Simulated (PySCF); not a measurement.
# CCSDT/cc-pVTZ run of NaLi (lithium sodium)

What is the energy change on altering one bond length of NaLi (lithium sodium) at CCSDT/cc-pVTZ? 

The results are computed with PySCF 2.14.0.

4 further runs of the same task are left out: 4 set aside as unsound or not needed. Runs told in other sessions of the task aren't counted.

### Step 1. The system as given

NaLi has 2 atoms, charge 0, and is taken as a singlet. As SMILES, `[Li][Na]`. Geometry: the measured bond length.

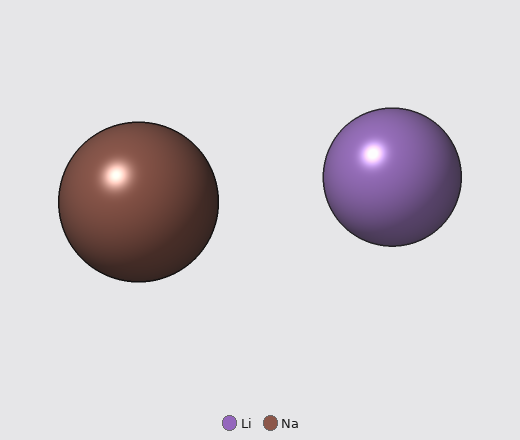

The structure, seen from a chosen angle (lithium purple, sodium brown).

### Step 2. The energy at CCSDT/cc-pVTZ

Contents of calc.py:

```python
from pyscf import gto, cc

system = gto.M(
    atom=[
    ('Li', (0.000000, 0.000000, 0.000000)),
    ('Na', (0.000000, 0.000000, 2.810000)),
],
    max_memory=1860,
    basis='cc-pvtz',
    verbose=3,
    charge=0,
)

myscf = system.RHF()
myscf.conv_tol = 1e-10
myscf.kernel()
if not myscf.converged:
    myscf = myscf.newton().run(myscf.mo_coeff, myscf.mo_occ)

mycc = cc.CCSDT(myscf, frozen=1)
mycc.kernel()
e_final = mycc.e_tot
print(f'total energy: {e_final:.8f} hartree')
```

Run with:

```
OMP_NUM_THREADS=1 python calc.py
```

Output:

```text
converged SCF energy = -169.291940194737
_make_eris_incore_RCCSDT

WARN: A large `blksize` is being used, which may cause large memory consumption
      for storing contraction intermediates. If memory is sufficient, consider using
      `pyscf.cc.rccsdt_highm.RCCSDT` instead.

WARN: A large `blksize_oovv` is being used, which may cause large memory consumption
      for storing contraction intermediates. If memory is sufficient, consider using
      `pyscf.cc.rccsdt_highm.RCCSDT` instead.

WARN: A large `blksize_oooo` is being used, which may cause large memory consumption
      for storing contraction intermediates. If memory is sufficient, consider using
      `pyscf.cc.rccsdt_highm.RCCSDT` instead.

RCCSDT converged
E(RCCSDT) = -169.3489124723274   E_corr = -0.05697227759066496
E_corr(same-spin) = -0.00358056578651925
E_corr(oppo-spin) = -0.0533917118041457
total energy: -169.34891247 hartree
```

Wall time 7 min (1 thread of Arm Neoverse V2, shared host); peak memory 2 GiB.

### Step 3. The distorted shape, same level

Contents of run.py:

```python
from pyscf import gto, cc

mol = gto.M(
    atom='Li 0.000000 0.000000 -3.372000; Na 0.000000 0.000000 2.810000',
    charge=0,
    max_memory=1860,
    spin=0,
    basis='cc-pvtz',
    verbose=3,
)

hf = mol.RHF()
hf.conv_tol = 1e-10
hf.kernel()
if not hf.converged:
    hf = hf.newton().run(hf.mo_coeff, hf.mo_occ)

mycc = cc.CCSDT(hf, frozen=1)
mycc.kernel()
e_final = mycc.e_tot
print('Final energy', e_final)
```

Run with:

```
OMP_NUM_THREADS=1 python run.py
```

Output:

```text
converged SCF energy = -169.242029528395
_make_eris_incore_RCCSDT

WARN: A large `blksize` is being used, which may cause large memory consumption
      for storing contraction intermediates. If memory is sufficient, consider using
      `pyscf.cc.rccsdt_highm.RCCSDT` instead.

WARN: A large `blksize_oovv` is being used, which may cause large memory consumption
      for storing contraction intermediates. If memory is sufficient, consider using
      `pyscf.cc.rccsdt_highm.RCCSDT` instead.

WARN: A large `blksize_oooo` is being used, which may cause large memory consumption
      for storing contraction intermediates. If memory is sufficient, consider using
      `pyscf.cc.rccsdt_highm.RCCSDT` instead.

RCCSDT converged
E(RCCSDT) = -169.3174400983108   E_corr = -0.07541056991595085
E_corr(same-spin) = -0.00287550958494259
E_corr(oppo-spin) = -0.0725350603310083
Final energy -169.31744009831084
```

It took 8.8 min on 1 thread of Arm Neoverse V2, shared host; peak memory 2 GiB.

### Step 4. Summary of results

At CCSDT/cc-pVTZ, 1 core orbital frozen:

| quantity | value |
| --- | --- |
| first shape: total energy | -169.34891 Eh |
| first shape: dipole moment (Hartree–Fock density) | 0.63 D |
| first shape: HOMO energy (Hartree–Fock orbitals) | -4.76 eV |
| first shape: LUMO energy (Hartree–Fock orbitals) | 0.13 eV |
| first shape: HOMO–LUMO gap (Hartree–Fock orbitals) | 4.89 eV |
| first shape: correlation energy (1 core orbital frozen) | -57.0 mEh |
| first shape: T1 diagnostic | 0.008 |
| distorted shape: total energy | -169.31744 Eh |
| distorted shape: dipole moment (Hartree–Fock density) | 1.66 D |
| distorted shape: HOMO energy (Hartree–Fock orbitals) | -3.60 eV |
| distorted shape: LUMO energy (Hartree–Fock orbitals) | -0.94 eV |
| distorted shape: HOMO–LUMO gap (Hartree–Fock orbitals) | 2.66 eV |
| distorted shape: correlation energy (1 core orbital frozen) | -75.4 mEh |
| distorted shape: T1 diagnostic | 0.048 |
| energy change with the Li1–Na2 bond stretched from 2.810 to 6.182 Å | 0.856 eV |

In words: With the Li1–Na2 bond stretched from 2.810 to 6.182 Å the energy rises by 0.86 eV (19.7 kcal/mol). The first shape isn't relaxed at this level, so the change isn't measured from a minimum. The T1 diagnostic (distorted shape) of 0.048 is above the customary mark for such species, so a single reference may not serve.
